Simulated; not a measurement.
**Li3Cl2: one candidate structure**

Where does Li3Cl2 go from the start given, Th3Ga2 type (P4/mbm, No. 127)?

Method: DFT PBE, scalar-relativistic, plane waves, PAW.

## Step 1: The system as given

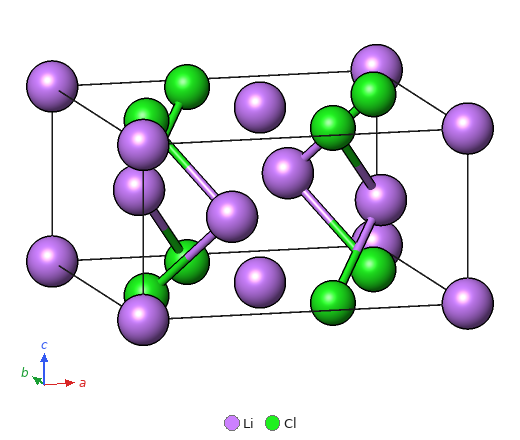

Start, viewed slightly off an axis; lithium purple, chlorine green. Atoms on the faces are drawn again on the opposite ones.

Structure file:

```cif
data_structure
_symmetry_space_group_name_H-M 'P4/mbm'
_symmetry_Int_Tables_number 127
_cell_length_a 7.0971
_cell_length_b 7.0971
_cell_length_c 3.7473
_cell_angle_alpha 90.000
_cell_angle_beta 90.000
_cell_angle_gamma 90.000
_cell_volume 188.74
loop_
_atom_site_label
_atom_site_type_symbol
_atom_site_symmetry_multiplicity
_atom_site_Wyckoff_symbol
_atom_site_fract_x
_atom_site_fract_y
_atom_site_fract_z
_atom_site_occupancy
Li1 Li 2 a 0.00000 0.00000 0.00000 1
Li2 Li 4 h 0.17680 0.67680 0.50000 1
Cl1 Cl 4 g 0.38270 0.88270 0.00000 1
```

## Step 2: Quick check of gap, pressure and forces

Contents of input.yaml:

```yaml
crystal:
  lattice:
    - [7.0970805514, 0.0, 0.0]
    - [0.0, 7.0970805514, 0.0]
    - [0.0, 0.0, 3.7472585311]
  atoms:
    - { symbol: Li, position: [0.0, 0.0, 0.0] }
    - { symbol: Li, position: [0.5, 0.5, 0.0] }
    - { symbol: Li, position: [0.1768, 0.6768, 0.5] }
    - { symbol: Li, position: [0.3232, 0.1768, 0.5] }
    - { symbol: Li, position: [0.8232, 0.3232, 0.5] }
    - { symbol: Li, position: [0.6768, 0.8232, 0.5] }
    - { symbol: Cl, position: [0.3827, 0.8827, 0.0] }
    - { symbol: Cl, position: [0.1173, 0.3827, 0.0] }
    - { symbol: Cl, position: [0.6173, 0.1173, 0.0] }
    - { symbol: Cl, position: [0.8827, 0.6173, 0.0] }
basis:
  ecutwfc: 420
kpoints:
  mp_grid: { grid: [4, 4, 6] }
hamiltonian:
  xc: pbe
scf:
  occupations: { method: gaussian, width: 0.1 }
  lower_state_search: "off"
output:
  forces: true
  stress: true
  eigenvalues: true
```

The run is started by

```bash
$ dft run input.yaml --threads 1 --pin off --max-ram 2560MiB --backend cpu --events-out ev --progress --plain --runs-dir out
```

What it wrote (excerpt; [...] marks lines left out):

```text
Warning: RAYON_NUM_THREADS=1 ignored (pool sized by the plan → 1); use --threads N
[...]
Pseudopotentials: kind: paw
Pseudopotential: Li, paw, valence charge 3, recommended cutoff 420 eV (normal), Li.paw
Pseudopotential: Cl, paw, valence charge 7, recommended cutoff 420 eV (normal), Cl.paw
Functional definition: PBE
[...]
Crystal: 10 atoms, lattice volume = 188.744 Å³
Basis set: ecut = 420 eV, 3713 PW (Γ), exchange–correlation on 96×96×54 points (8 copies of the dense FFT grid, shifted against one another)
Bands: 33, of which v1, the nominal top of the filled ones, is band 23 counted from 1 (22 counted from 0)
Symmetry: 16 space group operations
Space group: P4/mbm (ITA 127), of the structure as read, at distance tolerance 5.7e-5 Å
[...]
Entropy (-TS):   -0.048255 eV (-4.825 meV/atom)
Fermi energy:    4.635949 eV
[...]
--- Forces (eV/Å), atoms counted from 1 ---
  atom   1  Li     0.00000000     0.00000000     0.00000000
  atom   2  Li     0.00000000    -0.00000000     0.00000000
  atom   3  Li     0.04365911     0.04365911     0.00000000
  atom   4  Li    -0.04365911     0.04365911     0.00000000
  atom   5  Li    -0.04365911    -0.04365911     0.00000000
  atom   6  Li     0.04365911    -0.04365911     0.00000000
  atom   7  Cl    -3.89944810    -3.89944810     0.00000000
  atom   8  Cl     3.89944810    -3.89944810     0.00000000
[...]
--- Stress (GPa, compression-positive) ---
        6.828435       0.000000       0.000000
        0.000000       6.828435       0.000000
        0.000000       0.000000      -2.608096
  P = ⅓ Tr σ = 3.6829 GPa (36.829 kbar)
--- Band table (eV; the first three rows and the last of 24) ---
[...]
```

It took 14 s on 1 thread of Intel Xeon Platinum 8259CL at 2.50GHz (Skylake/Cascade Lake), shared host; peak memory 0.5 GiB.

From the probe: pressure 3.7 GPa, largest force 5.51 eV/Å, gap on this mesh none (metal). With stress or forces this large, a rough relaxation on a coarse mesh goes ahead of the careful one.

[end of part 1 of 4]
